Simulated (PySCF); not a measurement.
**GaF: single-point calculation**

System: GaF, multiplicity 3.
Method: UHF/crenbl, eomee (PySCF 2.14.0).

The run did not end well.

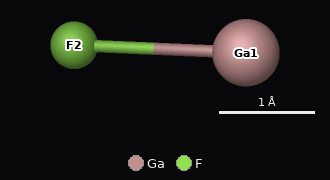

**Figure 1.** The structure as given in the input (ball-and-stick view, seen at a tilt; atoms are numbered from 1 in the order of the input). Sticks mark near contacts.

**The input**
```python
from pyscf import gto, scf, cc

mol = gto.M(
    atom='Ga 0 0 0; F 0 0 1.911',
    basis='crenbl',
    ecp={'Ga': 'crenbl', 'F': 'crenbl'},
    charge=0,
    spin=2,
    verbose=3,
)
mf = scf.UHF(mol)
mf.kernel()
mycc = cc.CCSD(mf)
mycc.kernel()
e = mycc.eeccsd(nroots=5)[0]
print('roots (eV) =', (e*27.211386).round(3))
mf.dip_moment()
print('orbital energies (hartree):', [e[max(0, n-3):n+3].round(4) for e, n in zip(mf.mo_energy, mol.nelec)])
```

Run on 1 CPU thread, shared host.

Launched with:
```bash
python input.py
```

**What the program printed**
```
WARN: HOMO -0.00809487150120607 >= LUMO -0.346005150761464

converged SCF energy = -101.3775608223  <S^2> = 2.0084551  2S+1 = 3.0056315
E(UCCSD) = -101.8033786205261  E_corr = -0.4258177982262706
```

**What the run reported**

```json
{"quantity": "outcome", "value": "stopped at the time limit"}
{"quantity": "SCF energy", "value": "−101.377561 hartree"}
{"quantity": "⟨S²⟩", "value": "2.008"}
{"quantity": "wall time", "value": "34 s"}
```

The run was cut off by its time limit, so the output is incomplete.
